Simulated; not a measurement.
## Electronic structure of CH₇InN₂O (SMILES C[O][In]([NH2])[NH2]) in real space

Input file:

```
crystal:
  periodic: [false, false, false]
  atoms:
    - {symbol: C, position_ang: [-1.823631, 0.718162, 1.001834]}
    - {symbol: O, position_ang: [-1.369905, -0.337870, 0.204322]}
    - {symbol: In, position_ang: [0.522455, -0.453312, -0.401181]}
    - {symbol: N, position_ang: [1.768395, 0.963249, 0.319414]}
    - {symbol: N, position_ang: [0.971972, -2.170677, -1.348994]}
    - {symbol: H, position_ang: [-1.271049, 0.811986, 1.948439]}
    - {symbol: H, position_ang: [-1.771951, 1.692829, 0.492490]}
    - {symbol: H, position_ang: [-2.875789, 0.544478, 1.256544]}
    - {symbol: H, position_ang: [2.613807, 1.137791, -0.204973]}
    - {symbol: H, position_ang: [1.331497, 1.849353, 0.531899]}
    - {symbol: H, position_ang: [1.726161, -2.131835, -2.019740]}
    - {symbol: H, position_ang: [0.178047, -2.624145, -1.780053]}
basis:
  gaussian: {orbitals: def2-TZVPP}
hamiltonian: {xc: pbe0, dispersion: d4}
output: {orbitals: {seedname: orbitals}}
```

Launched as:

```sh
dft run in.yaml --threads 4 --pin off --events-out ev --progress --plain --max-ram 10444MiB
```

Geometry: PBE0-D4/def2-TZVP; core potentials replace the inner electrons of In.

Method: RKS PBE0-D4/def2-TZVPP.

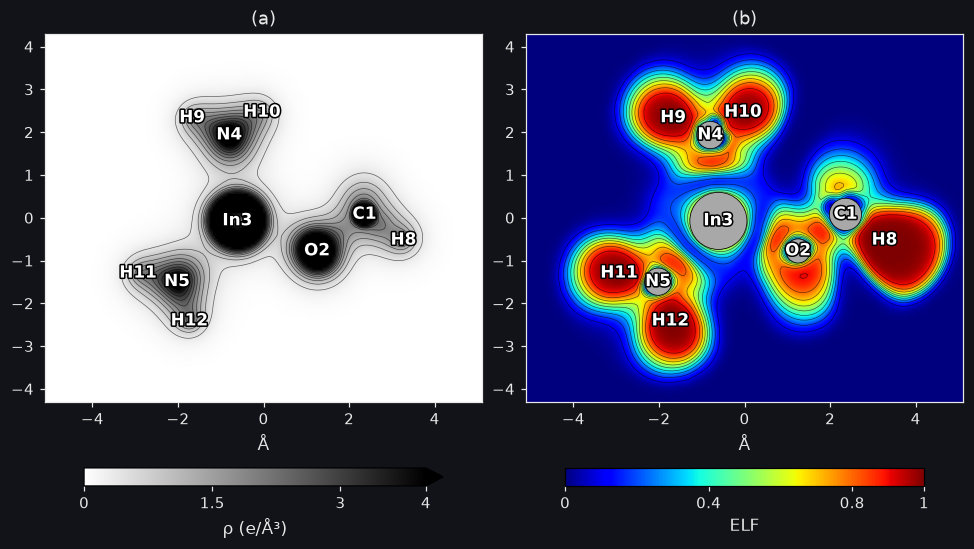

Figure 1. (a) electron density; (b) ELF on the plane of atoms C1, O2 and In3. Grey discs cover the atomic cores in the ELF map.

### Read the bonding off the picture.

- Atoms in the plane: C, O, In, N and H.
- C–O (1.40 Å): ρ at the midpoint is about 2.1 e/Å³, with its minimum of 1.8 e/Å³ about 0.5 Å from C; the ELF peaks at about 0.85 between the atoms, as expected for a shared but strongly polarised pair.
- In–O (1.99 Å): ρ at the midpoint is about 0.78 e/Å³; the ELF peaks at about 0.85 in the valence shell of O, 0.6 Å from its nucleus, and drops to about 0.15 between the two atoms.
- In–N (2.01 Å): ρ is about 0.8 e/Å³ halfway; the ELF peaks at about 0.85 in the valence shell of N, 0.6 Å from its nucleus, and drops to about 0.15 between the two atoms.
- N–H (1.01 Å): ρ at the midpoint is about 2.9 e/Å³; the ELF climbs to about 1 towards the hydrogen, as it does in any bond to H (a covalent bond by its length).
- C–H (1.10 Å): ρ at the midpoint is about 2 e/Å³; the ELF climbs to about 1 towards the hydrogen; a covalent bond by its length.
- The ELF also peaks beside O2, away from the bonds: lone-pair regions.

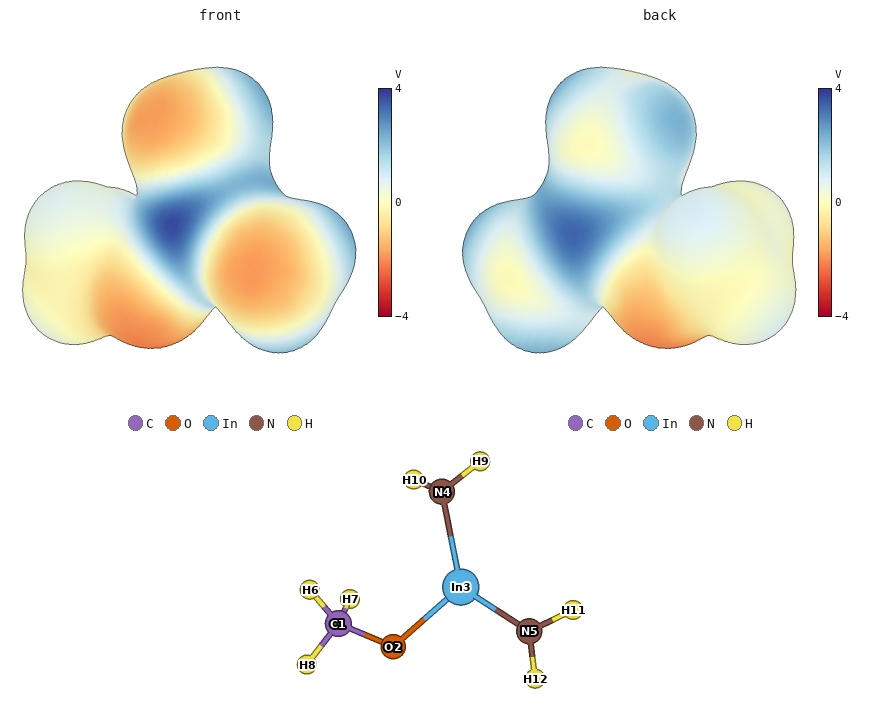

Figure 2. The molecular electrostatic potential painted on the density surface at 0.004 e/bohr³, seen from the front and from behind; red is negative and blue positive. The bare structure is drawn below in the same view.

### Describe the electrostatic potential map.

The most negative region (about −2.1 V) lies over O2, the most positive (about +3.5 V) over In3. O2 is a likely acceptor of a hydrogen bond.

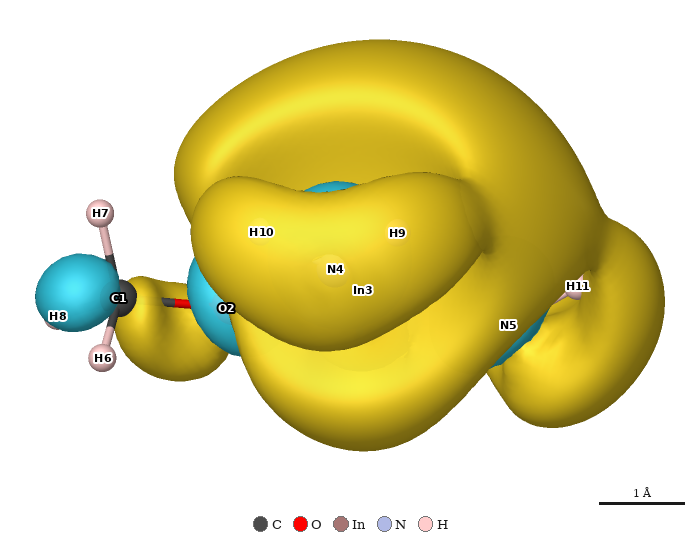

Figure 3. The LUMO at ±0.06 Å⁻³ᐟ² (yellow and cyan are the two phases), seen from one side.

### What is the character of this orbital?

By Hirshfeld shares it lies mainly on In3 (about 50 %), N5 (about 15 %), N4 (about 15 %) and O2 (about 5 %). Its energy is −1.07 eV.

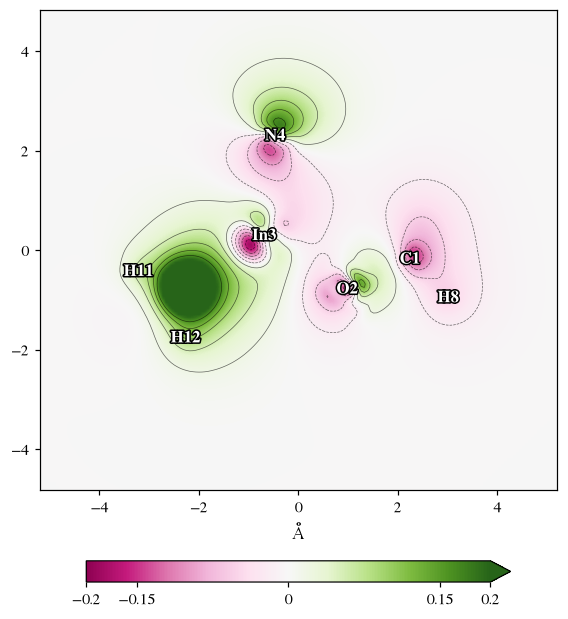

Figure 4. The HOMO on the plane of atoms O2, In3 and N4 (values in Å⁻³ᐟ²; the overall sign is arbitrary).

### What is the character of this orbital?

Its weight (Hirshfeld) is mainly on O2 (about 35 %), N5 (about 30 %), In3 (about 5 %) and C1 (about 5 %). Its energy is −7.10 eV.

The PBE0-D4/def2-TZVPP single point behind this (12 atoms in its input) took 3.6 s of wall time on 4 threads of Arm Neoverse V1. The host was shared with other jobs. The program was a development build.
